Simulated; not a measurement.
# C11H13MoN (triplet): what the fields show

```yaml
atoms:
  - { symbol: Mo, position_ang: [0.0882, 0.0727, -0.6151] }
  - { symbol: C, position_ang: [-1.1371, 0.3704, 1.3324] }
  - { symbol: C, position_ang: [-0.3000, 0.9120, 2.3804] }
  - { symbol: C, position_ang: [0.5149, -0.1196, 2.8927] }
  - { symbol: C, position_ang: [0.2322, -1.3104, 2.1917] }
  - { symbol: C, position_ang: [-0.7989, -1.0433, 1.2119] }
  - { symbol: H, position_ang: [-2.1004, 0.8154, 1.0424] }
  - { symbol: H, position_ang: [-0.2953, 1.9633, 2.6996] }
  - { symbol: H, position_ang: [1.2720, -0.0050, 3.6813] }
  - { symbol: H, position_ang: [0.7214, -2.2831, 2.3386] }
  - { symbol: H, position_ang: [-1.4722, -1.8208, 0.8214] }
  - { symbol: C, position_ang: [-2.1309, -0.3754, -1.6894] }
  - { symbol: C, position_ang: [-1.1608, -1.2891, -2.1950] }
  - { symbol: C, position_ang: [-0.1191, -0.5217, -2.8207] }
  - { symbol: C, position_ang: [-0.4629, 0.8728, -2.6933] }
  - { symbol: C, position_ang: [-1.7139, 0.9539, -1.9905] }
  - { symbol: H, position_ang: [-3.0265, -0.6494, -1.1172] }
  - { symbol: H, position_ang: [-1.1958, -2.3823, -2.1153] }
  - { symbol: H, position_ang: [0.7564, -0.9267, -3.3434] }
  - { symbol: H, position_ang: [0.1042, 1.7185, -3.1021] }
  - { symbol: H, position_ang: [-2.2461, 1.8759, -1.7271] }
  - { symbol: N, position_ang: [1.7117, 0.4137, -0.0856] }
  - { symbol: C, position_ang: [2.9388, 0.6440, 0.5735] }
  - { symbol: H, position_ang: [2.7751, 0.5201, 1.6727] }
  - { symbol: H, position_ang: [3.7236, -0.0803, 0.2591] }
  - { symbol: H, position_ang: [3.3215, 1.6745, 0.3972] }
```

Geometry: PBE-D4/def2-SVP; core potentials replace the inner electrons of Mo.

All numbers below come from UKS PBE0-D4/def2-SVP.

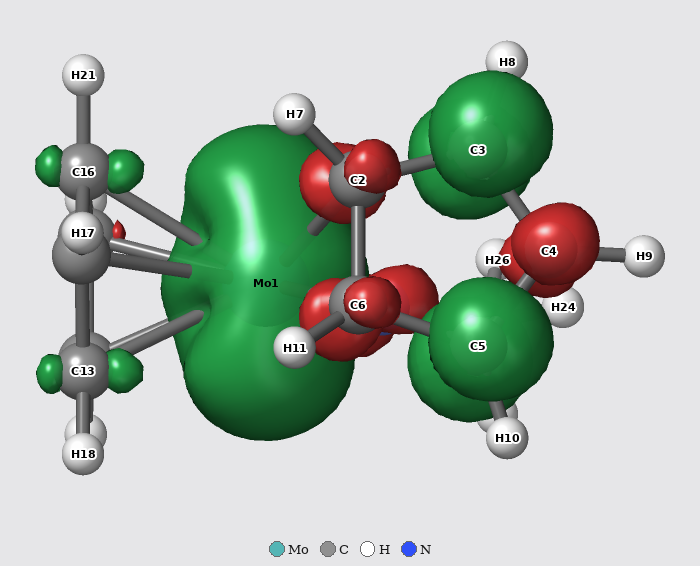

Figure 1. Isosurfaces of the spin density at +0.03 (green) and −0.03 e/Å³ (red), seen from one side.

Q: Where is the unpaired spin?

A: The unpaired spin (2 electrons) lies mostly on Mo1 (about 1.4), C3 (about 0.2) and C5 (about 0.2), in electrons by Hirshfeld's partition.

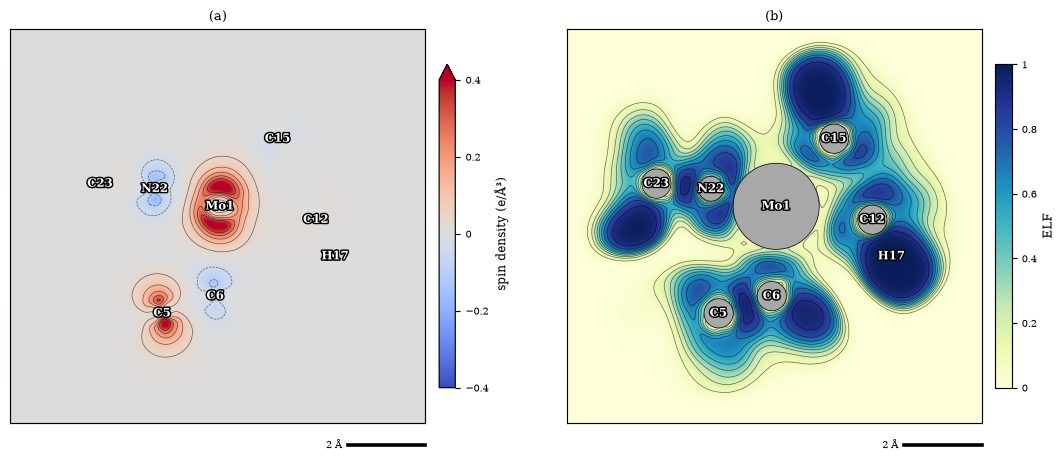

Figure 2. (a) spin density (α minus β); (b) ELF on the plane of atoms C15, Mo1 and N22. Grey discs cover the atomic cores in the ELF map.

Q: What do the fields say about this system?

A: Atoms in the plane: Mo, C, H and N. C–N (1.41 Å): the ELF peaks at about 0.95 between the atoms: a covalent bond. Mo–N (1.74 Å): the ELF peaks at about 0.70 in the valence shell of N, 0.6 Å from its nucleus, and drops to about 0.30 between the two atoms. C–Mo (2.32 Å): the ELF peaks at about 0.75 in the valence shell of C, 0.7 Å from its nucleus, and is about 0.25 at the midpoint. C–H (1.10 Å): the ELF climbs to about 1 towards the hydrogen, as it does in any bond to H; a covalent bond by its length. C–C (1.45 Å): the ELF peaks at about 0.95 between the atoms: a covalent bond.

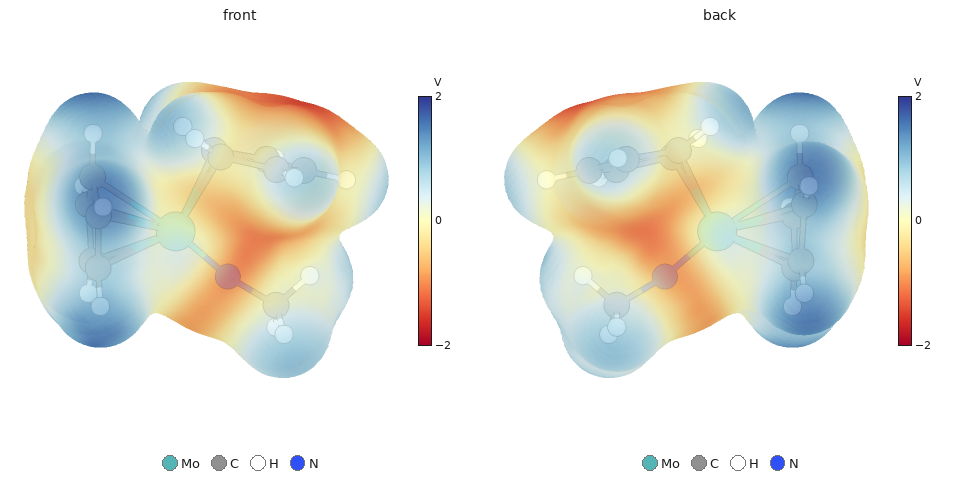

Figure 3. The molecular electrostatic potential painted on the density surface at 0.004 e/bohr³, seen from the front and from behind; red is negative and blue positive.

Q: Which sites attract a positive test charge, and which a negative one?

A: A positive charge is drawn to the negative regions and a negative charge to the positive ones. The most negative region (about −1.4 V) lies over the π face of C3, C4 and C5, the most positive (about +1.6 V) over the H atoms.

Cost: the PBE0-D4/def2-SVP single point behind this (26 atoms in its input) took 21 s on 6 threads of Arm Neoverse V2. The command was `dft run in.yaml --threads 6 --pin off --events-out ev --progress --plain --max-ram 7833MiB`. The host was shared with other jobs. The program was a development build.
